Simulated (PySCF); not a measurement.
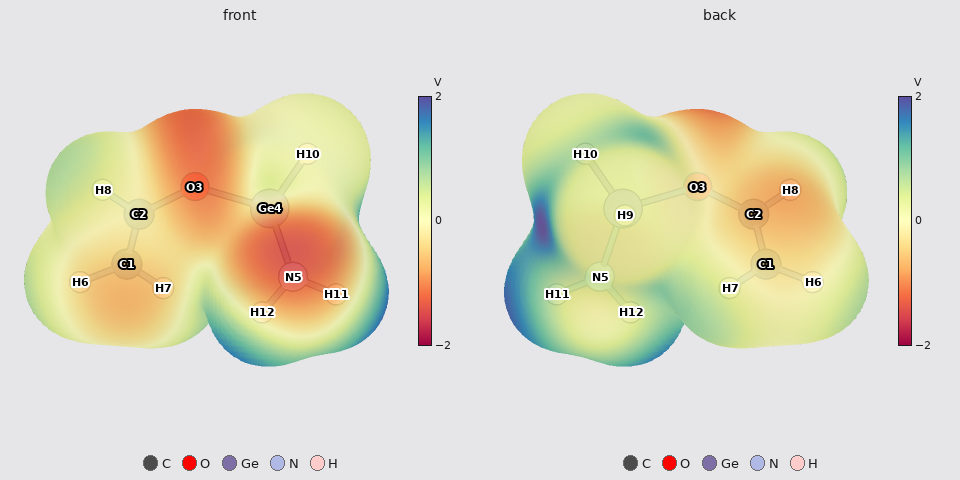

*C2H7GeNO (SMILES C=C[O][GeH2][NH2]). The molecular electrostatic potential painted on the density surface at 0.002 e/bohr³, seen from the front and from behind; the colour scale runs from red (negative) to blue (positive).*

Geometry: GFN2-xTB.

Method: PySCF, PBE0/def2-SVPD, SCF density, gas phase.

```yaml
atoms:
  - { symbol: C, position_ang: [1.8448, 0.6407, -0.0136] }
  - { symbol: C, position_ang: [1.4774, -0.4452, 0.6434] }
  - { symbol: O, position_ang: [0.3205, -1.1228, 0.5162] }
  - { symbol: Ge, position_ang: [-1.0963, -0.7765, -0.4700] }
  - { symbol: N, position_ang: [-1.9294, 0.6427, 0.2848] }
  - { symbol: H, position_ang: [2.8006, 1.0974, 0.1609] }
  - { symbol: H, position_ang: [1.2011, 1.0924, -0.7529] }
  - { symbol: H, position_ang: [2.1259, -0.9066, 1.3821] }
  - { symbol: H, position_ang: [-0.6748, -0.6236, -1.9213] }
  - { symbol: H, position_ang: [-1.9080, -2.0028, -0.2236] }
  - { symbol: H, position_ang: [-2.7978, 0.9508, -0.1256] }
  - { symbol: H, position_ang: [-1.3627, 1.4530, 0.4936] }
```

Where is the surface potential most negative and most positive?

The most negative region (about −1.4 V) lies over N5, the most positive (about +1.9 V) over Ge4. N5 is a likely acceptor of a hydrogen bond.

How polar is the molecule by this calculation?

Its dipole moment is 1.90 D.

Cost: the TDDFT PBE0/def2-SVPD run behind this (12 atoms in its input) took 31 s of wall time on one thread of Arm Neoverse V1, with a peak memory of 0.69 GiB. The host was shared with other jobs, which can slow a run.
